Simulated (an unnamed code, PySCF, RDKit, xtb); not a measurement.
# Solving N2H, step by step

Task: start from the formula N2H (odd number of electrons), draw up candidate structures, narrow them down in stages, and characterise the one that lies lowest at 298.15 K.

Plan: many cheap relaxations first (GFN2-xTB), then density-functional screening, relaxation at PBE0-D4/def2-TZVP, vibrations and a final energy. The numbers are computed, not measured.

2 further runs of the same task are left out: 2 set aside as unsound or not needed.

## Step 1: Drawing up candidates

A program enumerates the bonding patterns with one Lewis structure each (two rings at most, one unusual centre or charged pair), with their diastereomers. O–O, O–halogen and N–halogen bonds and N–N–N chains are not drawn. That gives 1 candidate.

```
label  SMILES     spin
 c822   [N]=N  doublet
```

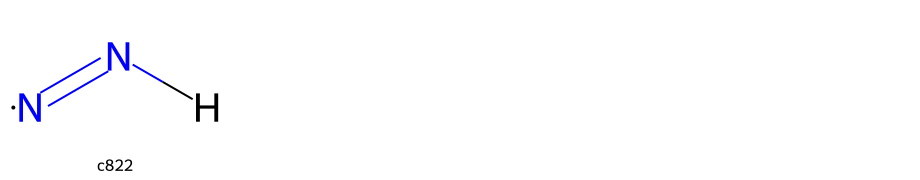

Structural formulas of the candidates.

Candidates are built by distance geometry, with a force field where one applies, in up to four conformers (letters a to d). 2 starts with atoms placed at random are added, to find patterns that the rules miss.

## Step 2: Cheap relaxation of all starts

All 3 starts are relaxed the same way. One of them, c153 (atoms placed at random), in full:

Input file start.xyz:

```xyz
3
c153
N     -0.606370     0.791250     0.781280
N      0.282500    -0.434440     1.040980
H     -0.521430    -0.744090     1.366190
```

On the command line:

```sh
$ xtb start.xyz --gfn 2 --opt --uhf 1
```

Output, cut to the lines that bear on the results:

```text
* xtb version 6.7.1
[...]
          :  # basis functions                   9          :
[...]
          :  # electrons                        11          :
[...]
          :  Hamiltonian                  GFN2-xTB          :
[...]
          :  net charge                          0          :
          :  unpaired electrons                  1          :
[...]
   *** convergence criteria satisfied after 11 iterations ***
[...]
   *** GEOMETRY OPTIMIZATION CONVERGED AFTER 11 ITERATIONS ***
[...]
   *** convergence criteria satisfied after 3 iterations ***
[...]
         ::                     SUMMARY                     ::
         :::::::::::::::::::::::::::::::::::::::::::::::::::::
         :: total energy              -6.219610016569 Eh    ::
         :: gradient norm              0.000082913198 Eh/a0 ::
         :: HOMO-LUMO gap              0.691152802027 eV    ::
         ::.................................................::
         :: SCC energy                -6.286206551288 Eh    ::
         :: -> isotropic ES            0.004282020150 Eh    ::
         :: -> anisotropic ES          0.000376303964 Eh    ::
         :: -> anisotropic XC          0.017340095116 Eh    ::
         :: -> dispersion             -0.000440362895 Eh    ::
         :: repulsion energy           0.066596534718 Eh    ::
         :: add. restraining           0.000000000000 Eh    ::
         :: total charge               0.000000000000 e     ::
         :::::::::::::::::::::::::::::::::::::::::::::::::::::
[...]
         6        1.0000           -0.3262408              -8.8775 (HOMO)
         7        0.0000           -0.3008414              -8.1863 (LUMO)
[...]
     #   Z          covCN         q      C6AA      α(0)
     1   7          0.981    -0.130    23.453     6.967
     2   7          1.839    -0.031    22.552     7.038
     3   1          0.858     0.161     1.332     1.808
[...]
     #   Z sym  total        # sym  WBO       # sym  WBO       # sym  WBO
 ---------------------------------------------------------------------------
     1   7      2.520 --     2      2.449
     2   7      3.345 --     1      2.449     3      0.896
     3   1      0.967 --     2      0.896
 ---------------------------------------------------------------------------
[...]
molecular dipole:
                 x           y           z       tot (Debye)
 q only:       -0.033      -0.491       0.202
   full:       -0.166      -0.814       0.363       2.304
molecular quadrupole (traceless):
[...]
          | TOTAL ENERGY               -6.219610016569 Eh   |
          | GRADIENT NORM               0.000082913198 Eh/α |
          | HOMO-LUMO GAP               0.691152802027 eV   |
           -------------------------------------------------
[...]
```

## Step 3: The minima found

3 of the 3 relaxations converged; 2 ended on a minimum already found. 1 distinct structure remains:

```csv
label,start,SMILES after,spin,energy (kcal/mol)
c153,random and drawn,[N]=N,doublet,0.0
```

GFN2-xTB has no spin polarisation, so it can't rank spin states and is rough for open shells.

## Step 4: Screening with a density functional

A choice of the minima (the low ones first, few conformers of a pattern, up to a cap) and the lowest that fell apart get a single point at r2SCAN-D4/def2-SVP on the tight-binding geometry, and one at HF/STO-3G for comparison. The first, c153:

Input file input.yaml:

```yaml
crystal:
  periodic: [false, false, false]
  atoms:
    - {symbol: N, position_ang: [-0.439638, 0.815086, 0.729781]}
    - {symbol: "N", position_ang: [0.047559, -0.203991, 1.009271]}
    - {symbol: H, position_ang: [-0.453221, -0.998376, 1.449398]}
basis:
  gaussian: {orbitals: def2-SVP}
magnetization: {spin_polarized: true, initial_magnetization: 1}
hamiltonian: {xc: {name: r2SCAN}, dispersion: d4}
scf: {lower_state_search: "off"}
```

On the command line:

```sh
$ dft run input.yaml --threads 1 --pin off --max-ram 2610MiB --events-out events.jsonl --progress --plain --runs-dir runs
```

Output, cut to the lines that bear on the results:

```text
Warning: RAYON_NUM_THREADS=1 ignored (pool sized by the plan → 1); use --threads N
Functional definition: r2SCAN
  name "r2SCAN"
[...]
402 factors; their error is unknown
[...]
mean field -2990.07903016 eV, -109.8833776102 hartree, gradient 3.8e-6 eV, S^2 0.754631; 0 other end points of the search recorded, 0 dependent functions left out
reference -2990.07903509 eV, -109.8833777911 hartree; 8, 7 occupied and 25, 26 virtual orbitals, 402 factors
Total energy: -2990.08272816 eV, -109.8835135090 hartree
Checks for a lower state left out: stability, starts, cluster_reference, orbital_swaps, neighbouring_geometries, increment
```

It took 0.89 s on 1 thread of Arm Neoverse V1, shared host.

Relative energies in kcal/mol, each column from its lowest structure that stays in one piece:

| label | SMILES | spin | GFN2-xTB | HF/STO-3G | r2SCAN-D4/def2-SVP |
| --- | --- | --- | --- | --- | --- |
| c153 | [N]=N | doublet | 0.0 | 0.0 | 0.0 |

## Step 5: Relaxing the best candidates

1 candidate is relaxed at PBE0-D4/def2-TZVP (chosen among the lowest in one piece). The first, c153:

Input file input.yaml:

```yaml
crystal:
  periodic: [false, false, false]
  atoms:
    - {symbol: N, position_ang: [-0.439638, 0.815086, 0.729781]}
    - {symbol: N, position_ang: [0.047559, -0.203991, 1.009271]}
    - {symbol: H, position_ang: [-0.453221, -0.998376, 1.449398]}
basis:
  gaussian:
    orbitals: def2-TZVP
magnetization:
  spin_polarized: true
  initial_magnetization: 1
hamiltonian:
  xc: pbe0
  dispersion: d4
relax:
  f_tol: 0.003
```

On the command line:

```sh
$ dft run input.yaml --threads 1 --pin off --max-ram 2610MiB --events-out events.jsonl --progress --plain --runs-dir runs
```

Output, cut to the lines that bear on the results:

```text
Warning: RAYON_NUM_THREADS=1 ignored (pool sized by the plan → 1); use --threads N
[...]
Functional definition: PBE0
  name "PBE0"
[...]
354 factors; their error is unknown
[...]
mean field -2991.88506282 eV, -109.9497480862 hartree, gradient 5.5e-5 eV, S^2 0.755401; 0 other end points of the search recorded, 0 dependent functions left out
[...]
reference -2991.88508069 eV, -109.9497487428 hartree; 8, 7 occupied and 60, 61 virtual orbitals, 354 factors
relax step   1: F+E_penalty+E_count = -2991.89811565 eV  Δ(F+E_penalty+E_count) = +0.000e0 eV  max|allowed force component| = 9.206e-1 eV/Å  Δτ_max = 0.0000 Å  (31 SCF iters, accepted)
[...]
relax step   5: F+E_penalty+E_count = -2991.93478008 eV  Δ(F+E_penalty+E_count) = +2.160e-5 eV  max|allowed force component| = 6.320e-2 eV/Å  Δτ_max = 0.0010 Å  (39 SCF iters, rejected (line search))
[...]
relax step   6: F+E_penalty+E_count = -2991.93480721 eV  Δ(F+E_penalty+E_count) = -5.523e-6 eV  max|allowed force component| = 1.049e-4 eV/Å  Δτ_max = 0.0005 Å  (39 SCF iters, accepted)
354 factors; their error is unknown
[...]
mean field -2991.92174173 eV, -109.9510960111 hartree, gradient 2.0e-5 eV, S^2 0.755948; 1 other end points of the search recorded, 0 dependent functions left out
[...]
reference -2991.92175975 eV, -109.9510966736 hartree; 8, 7 occupied and 60, 61 virtual orbitals, 354 factors
Total energy: -2991.93482523 eV, -109.9515768211 hartree
Atom 0 at    -0.458722     0.790954     0.744128 Å, force     0.000002    -0.000072     0.000028 eV/Å
Atom 1 at     0.090722    -0.203993     0.998377 Å, force     0.000073     0.000105    -0.000060 eV/Å
Atom 2 at    -0.477300    -0.974242     1.445945 Å, force    -0.000075    -0.000033     0.000032 eV/Å
Dipole moment:    -0.118698    -0.345572     0.166437 e Å
```

Wall time 7.2 s (1 thread of Arm Neoverse V1, shared host).

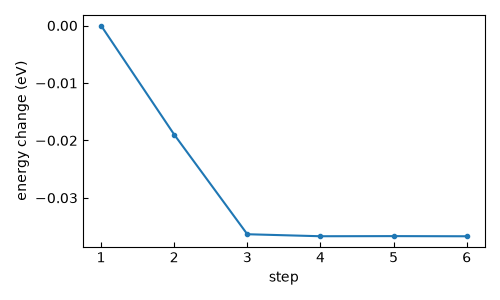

Energy along the run, all evaluated steps.

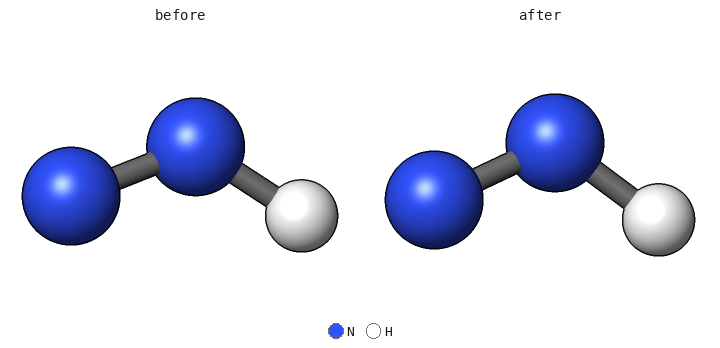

Before and after, at one scale.

After the run. Bond lengths: N1–N2 1.165 Å, N2–H3 1.057 Å. Angles: N1–N2–H3 117.5°.

## Step 6: Ranking at PBE0-D4/def2-TZVP

```
label     spin  r2SCAN-D4/def2-SVP (kcal/mol)  PBE0-D4/def2-TZVP, relaxed (kcal/mol)   time
 c153  doublet                            0.0                                    0.0  7.2 s
```

## Step 7: Vibrations and thermal terms

The lowest few in one piece go on as finalists. Harmonic vibrations at PBE0-D4/def2-TZVP test each finalist and give the zero-point energy and the thermal terms. The first, c153:

Input file input.yaml:

```yaml
crystal:
  periodic: [false, false, false]
  atoms:
    - {symbol: N, position_ang: [-0.458722, 0.790954, 0.744128]}
    - {symbol: N, position_ang: [0.090722, -0.203993, 0.998377]}
    - {symbol: H, position_ang: [-0.477300, -0.974242, 1.445945]}
basis:
  gaussian: {orbitals: def2-TZVP}
magnetization: {spin_polarized: true, initial_magnetization: 1}
hamiltonian: {xc: pbe0, dispersion: d4}
scf: {lower_state_search: off}
phonons: {}
```

On the command line:

```sh
$ dft run input.yaml --threads 1 --pin off --max-ram 2610MiB --events-out events.jsonl --progress --plain --runs-dir runs
```

Output, cut to the lines that bear on the results:

```text
Warning: RAYON_NUM_THREADS=1 ignored (pool sized by the plan → 1); use --threads N
Functional definition: PBE0
  name "PBE0"
[...]
354 factors; their error is unknown
[...]
mean field -2991.92174143 eV, -109.9510960003 hartree, gradient 3.6e-6 eV, S^2 0.755948; 0 other end points of the search recorded, 0 dependent functions left out
[...]
reference -2991.92175948 eV, -109.9510966636 hartree; 8, 7 occupied and 60, 61 virtual orbitals, 354 factors
[...]
354 factors; their error is unknown
mean field -2991.92149407 eV, -109.9510869099 hartree, gradient 1.2e-6 eV, S^2 0.755972; 0 other end points of the search recorded, 0 dependent functions left out
[...]
reference -2991.92151206 eV, -109.9510875711 hartree; 8, 7 occupied and 60, 61 virtual orbitals, 354 factors
[...]
354 factors; their error is unknown
[...]
reference -2991.92174358 eV, -109.9510960792 hartree; 8, 7 occupied and 60, 61 virtual orbitals, 354 factors
[...]
354 factors; their error is unknown
mean field -2991.92172466 eV, -109.9510953840 hartree, gradient 1.3e-6 eV, S^2 0.755968; 0 other end points of the search recorded, 0 dependent functions left out
[...]
reference -2991.92174273 eV, -109.9510960480 hartree; 8, 7 occupied and 60, 61 virtual orbitals, 354 factors
Total energy: -2991.93482496 eV, -109.9515768111 hartree
Atom 0 at    -0.458722     0.790954     0.744128 Å, force    -0.000012    -0.000035     0.000017 eV/Å
Atom 1 at     0.090722    -0.203993     0.998377 Å, force     0.000074     0.000063    -0.000044 eV/Å
Atom 2 at    -0.477300    -0.974242     1.445945 Å, force    -0.000062    -0.000028     0.000027 eV/Å
Dipole moment:    -0.118698    -0.345572     0.166437 e Å
Vibrations: 1115.14 1915.83 2824.18 cm⁻¹, zero-point energy 0.362973 eV
Checks for a lower state left out: stability, starts, cluster_reference, orbital_swaps, neighbouring_geometries, increment
```

Run time: 9 s. Hardware: 1 thread of Arm Neoverse V1, shared host.

## Step 8: Thermal terms of the finalists

At 298.15 K and 1 atm, ideal gas, rigid rotor and harmonic oscillator:

```csv
label,SMILES,spin,point group,lowest mode (cm⁻¹),zero-point (kcal/mol),G − E (kcal/mol)
c153,[N]=N,doublet,Cs,1115,8.4,-5.2
```

## Step 9: The final energy

Each finalist gets a single point at CCSD(T)/def2-TZVPP.

c153, CCSD(T)/def2-TZVPP:

Input file input.yaml:

```yaml
crystal:
  periodic: [false, false, false]
  atoms:
    - {symbol: "N", position_ang: [-0.458722, 0.790954, 0.744128]}
    - {symbol: "N", position_ang: [0.090722, -0.203993, 0.998377]}
    - {symbol: H, position_ang: [-0.477300, -0.974242, 1.445945]}
basis:
  gaussian:
    orbitals: def2-TZVPP
magnetization:
  spin_polarized: true
  initial_magnetization: 1
correlation:
  method: ccsd_t
  frozen_orbitals: {H: 0, "N": 1}
scf:
  omitted_lower_state_checks: [cluster_reference]
```

On the command line:

```sh
$ dft run input.yaml --threads 1 --pin off --max-ram 2610MiB --events-out events.jsonl --progress --plain --runs-dir runs
```

Output, cut to the lines that bear on the results:

```text
Warning: RAYON_NUM_THREADS=1 ignored (pool sized by the plan → 1); use --threads N
Functional definition: HF
  name "HF"
[...]
476 factors; integrals over basis functions are off by at most 1.0e-3 eV
[...]
mean field -2978.90324981 eV, -109.4726752574 hartree, gradient 2.3e-6 eV, S^2 0.848448; 0 other end points of the search recorded, 0 dependent functions left out
2 core orbitals not correlated: weight in the atoms' cores, before any rotation towards them, 1.000 or more for the frozen orbitals, at most 0.000 for the correlated occupied ones
reference -2978.90324981 eV, -109.4726752574 hartree; 6, 5 occupied and 68, 69 virtual orbitals, 476 factors
second order -9.73460920 eV of doubles, -0.00000000 eV of singles
cycle   1  -9.76828889 eV  change   -3.4e-2 eV  update   9.1e-2
[...]
cycle  12  -10.30843293 eV  change    2.8e-6 eV  update   4.3e-6
perturbative correction -0.47504012 eV, -0.0174574025 hartree
Total energy: -2989.68672286 eV, -109.8689605827 hartree
Checks for a lower state left out: cluster_reference
```

Run time: 2.8 s. Hardware: 1 thread of Arm Neoverse V1, shared host.

## Step 10: Putting it together

Energies in kcal/mol from c153; G adds the thermal terms to the CCSD(T)/def2-TZVPP energy. The columns left of the relaxed level are at the tight-binding geometries.

```
label  SMILES     spin  GFN2-xTB  HF/STO-3G  r2SCAN-D4/def2-SVP  PBE0-D4/def2-TZVP  HF/def2-TZVPP  MP2/def2-TZVPP  CCSD(T)/def2-TZVPP    G  share at equilibrium     T1
 c153   [N]=N  doublet       0.0        0.0                 0.0                0.0            0.0             0.0                 0.0  0.0               100.0 %  0.040
```

Lowest found: c153, `[N]=N`, a doublet of point group Cs. Bond lengths: N1–N2 1.165 Å, N2–H3 1.057 Å. Angles: N1–N2–H3 117.5°.

```xyz
3

N    -0.4587    0.7910    0.7441
N     0.0907   -0.2040    0.9984
H    -0.4773   -0.9742    1.4459
```

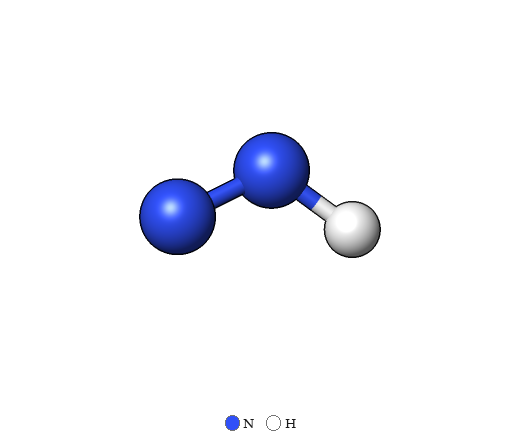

The lowest structure found, seen from a chosen angle (nitrogen blue, hydrogen white).

## Step 11: Density, orbitals and dipole (PBE0/def2-TZVPD)

Edit input.yaml of step 9 so:

```diff
@@ -8,3 +8,3 @@
   gaussian:
-    orbitals: def2-TZVPP
+    orbitals: def2-TZVPD
 magnetization:
@@ -12,6 +12,6 @@
   initial_magnetization: 1
-correlation:
-  method: ccsd_t
-  frozen_orbitals: {H: 0, "N": 1}
-scf:
-  omitted_lower_state_checks: [cluster_reference]
+hamiltonian:
+  xc: pbe0
+output:
+  forces: true
+  orbitals: {seedname: orbitals}
```

On the command line:

```sh
$ dft run input.yaml --threads 1 --pin off --max-ram 2610MiB --events-out events.jsonl --progress --plain --runs-dir runs
```

Output, cut to the lines that bear on the results:

```text
Warning: RAYON_NUM_THREADS=1 ignored (pool sized by the plan → 1); use --threads N
Functional definition: PBE0
  name "PBE0"
[...]
409 factors; their error is unknown
[...]
mean field -2991.94694233 eV, -109.9520221162 hartree, gradient 6.8e-5 eV, S^2 0.756122; 0 other end points of the search recorded, 0 dependent functions left out
[...]
reference -2991.94696324 eV, -109.9520228846 hartree; 8, 7 occupied and 75, 76 virtual orbitals, 409 factors
Total energy: -2991.94696324 eV, -109.9520228846 hartree
Atom 0 at    -0.458722     0.790954     0.744128 Å, force     0.004779    -0.010463     0.002926 eV/Å
Atom 1 at     0.090722    -0.203993     0.998377 Å, force    -0.010708     0.000703     0.002425 eV/Å
Atom 2 at    -0.477300    -0.974242     1.445945 Å, force     0.005929     0.009760    -0.005351 eV/Å
Dipole moment:    -0.110817    -0.339265     0.161957 e Å
```

Wall time 1.4 s (1 thread of Arm Neoverse V1, shared host).

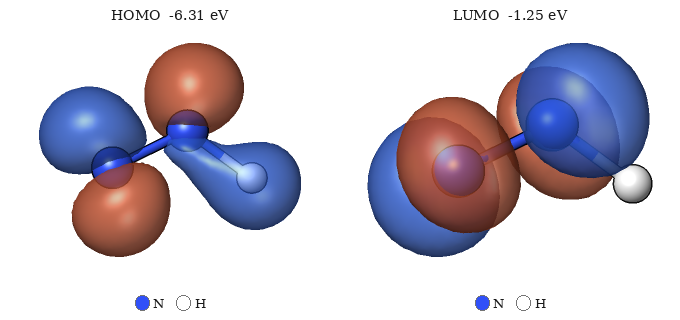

Frontier orbitals of this run (spin up), surfaces at ±0.2 Å^-3/2.

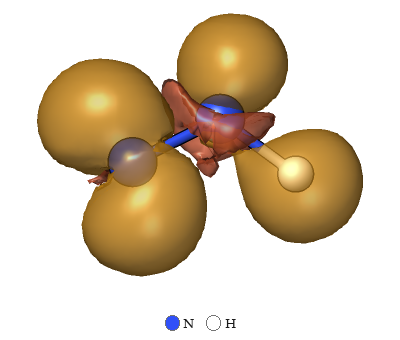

Spin density, surfaces at ±0.03 e/Å³.

## Step 12: Frequencies after a tight-binding relaxation (GFN2-xTB)

Input file start.xyz:

```xyz
3
c153
N     -0.458722     0.790954     0.744128
N      0.090722    -0.203993     0.998377
H     -0.477300    -0.974242     1.445945
```

On the command line:

```sh
$ xtb start.xyz --gfn 2 --ohess tight --uhf 1
```

Output, cut to the lines that bear on the results:

```text
* xtb version 6.7.1
[...]
          :  # basis functions                   9          :
[...]
          :  # electrons                        11          :
[...]
          :  Hamiltonian                  GFN2-xTB          :
[...]
          :  net charge                          0          :
          :  unpaired electrons                  1          :
[...]
   *** convergence criteria satisfied after 9 iterations ***
[...]
   *** GEOMETRY OPTIMIZATION CONVERGED AFTER 5 ITERATIONS ***
[...]
   *** convergence criteria satisfied after 3 iterations ***
[...]
         ::                     SUMMARY                     ::
         :::::::::::::::::::::::::::::::::::::::::::::::::::::
         :: total energy              -6.219609918844 Eh    ::
         :: gradient norm              0.000350860567 Eh/a0 ::
         :: HOMO-LUMO gap              0.690726857558 eV    ::
         ::.................................................::
         :: SCC energy                -6.286234205061 Eh    ::
         :: -> isotropic ES            0.004279816959 Eh    ::
         :: -> anisotropic ES          0.000375246412 Eh    ::
         :: -> anisotropic XC          0.017344726175 Eh    ::
         :: -> dispersion             -0.000440383687 Eh    ::
         :: repulsion energy           0.066624286217 Eh    ::
         :: add. restraining           0.000000000000 Eh    ::
         :: total charge               0.000000000000 e     ::
         :::::::::::::::::::::::::::::::::::::::::::::::::::::
[...]
         6        1.0000           -0.3261598              -8.8753 (HOMO)
         7        0.0000           -0.3007760              -8.1845 (LUMO)
[...]
     #   Z          covCN         q      C6AA      α(0)
     1   7          0.981    -0.130    23.453     6.967
     2   7          1.839    -0.031    22.551     7.037
     3   1          0.858     0.160     1.333     1.809
[...]
molecular dipole:
                 x           y           z       tot (Debye)
 q only:       -0.032      -0.491       0.202
   full:       -0.166      -0.814       0.363       2.304
molecular quadrupole (traceless):
[...]
          | TOTAL ENERGY               -6.219609918844 Eh   |
          | TOTAL ENTHALPY             -6.202146880666 Eh   |
          | TOTAL FREE ENERGY          -6.226857971091 Eh   |
          | GRADIENT NORM               0.000350865206 Eh/α |
[...]
```

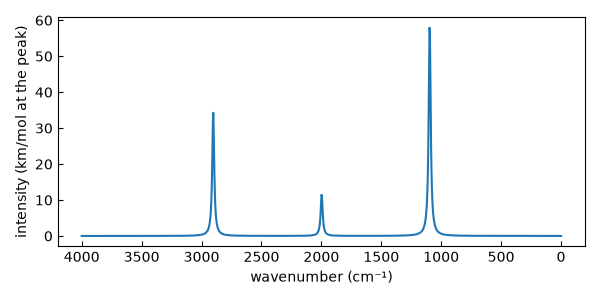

Harmonic infrared spectrum, unscaled, lines broadened by 10 cm⁻¹.

## Step 13: Electronic excitations (TD-CAM-B3LYP/def2-SVPD)

Input file input.py:

```python
# [N]=N
from pyscf import gto, dft, tdscf

system = gto.M(
    atom=[
    ('N', (-0.458722, 0.790954, 0.744128)),
    ('N', (0.090722, -0.203993, 0.998377)),
    ('H', (-0.477300, -0.974242, 1.445945)),
],
    charge=0,
    spin=1,
    verbose=3,
    max_memory=1860,
    basis='def2-svpd',
)

ks = dft.UKS(system)
ks.xc = 'cam-b3lyp'
ks = ks.density_fit(auxbasis='def2-universal-jkfit')
ks.grids.level = 2
ks.max_cycle = 100
ks.kernel()
if not ks.converged:
    ks = ks.newton().run(ks.mo_coeff, ks.mo_occ)

etot = ks.e_tot
print('E = %.10f Eh' % etot)

td = tdscf.TDA(ks)
td.nstates = 5
td.kernel()
td.analyze()
roots = td.e * 27.211386
osc = td.oscillator_strength()
print('state   eV      nm      f')
for i, (w, f) in enumerate(zip(roots, osc), 1):
    print('%3d %9.4f %8.1f %9.5f' % (i, w, 1239.842 / w, f))
```

On the command line:

```sh
$ OMP_NUM_THREADS=1 python input.py
```

Output:

```text
WARN: HOMO -0.128307869458041 >= LUMO -0.128307869458042

converged SCF energy = -109.906902855113  <S^2> = 0.75598663  2S+1 = 2.0059777
E = -109.9069028551 Eh
Excitation energies (eV)
[1.99956915 5.71773474 6.41617055 6.66923109 6.77217575]

** Excitation energies and oscillator strengths **
state   eV      nm      f
  1    1.9996    620.1   0.00020
  2    5.7177    216.8   0.04765
  3    6.4162    193.2   0.00606
  4    6.6692    185.9   0.00001
  5    6.7722    183.1   0.00828
```

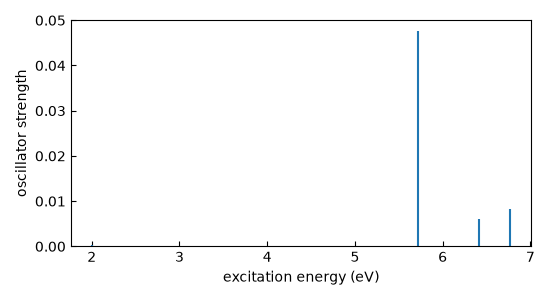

Vertical excitations as sticks.

The roots found:

```
excited state  energy (eV)  strength
            1        2.000    0.0002
            2        5.718    0.0476
            3        6.416    0.0061
            4        6.669    0.0000
            5        6.772    0.0083
```

[end of part 1 of 2]
